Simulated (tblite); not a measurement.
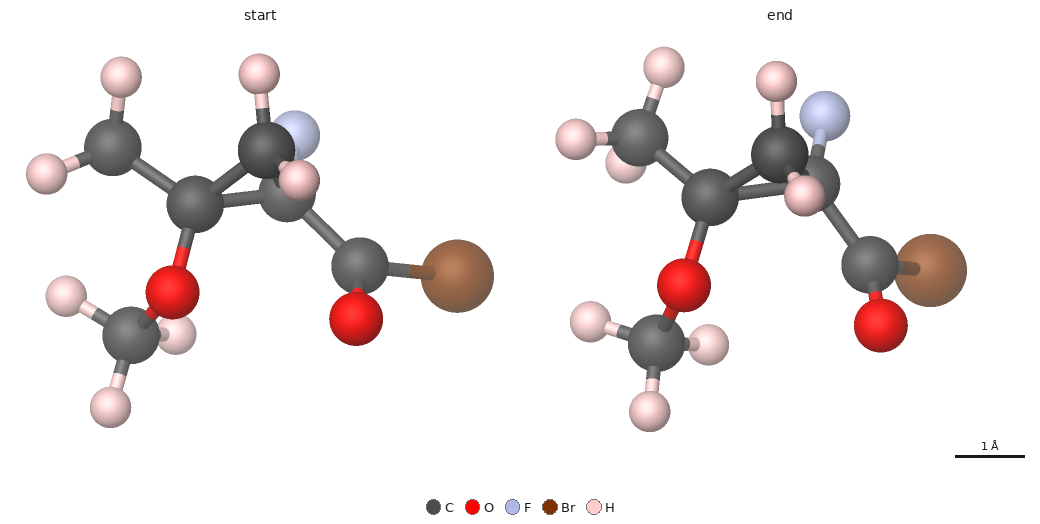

The structure of C6H8BrFO2 before (left) and after (right) a relaxation, at one scale.

The picture is a ball-and-stick view, seen at a tilt.

Computed with GFN2-xTB geometry optimisation, gas phase in tblite 0.8.0. 

Q: Summarise the run.

A: The energy falls by 71.9 kJ/mol in 95 geometry steps. The largest move after the best rigid fit is that of the Br atom, 0.87 Å. By element the largest moves are Br 0.87 Å, H 0.78 Å, F 0.51 Å, C 0.27 Å, O 0.27 Å. Among the contacts that change: C–C 1.479 → 1.558 Å, C–C 1.503 → 1.456 Å, C–H 1.133 → 1.093 Å, Br–C 1.929 → 1.964 Å. Among the angles between lasting bonds that change: C–C–C 109.4° → 119.7°, C–O–C 107.1° → 116.1°, C–C–O 119.5° → 127.8°. Among other motions, torsion angles change about C–C by about 30°, C–C by about 20°.
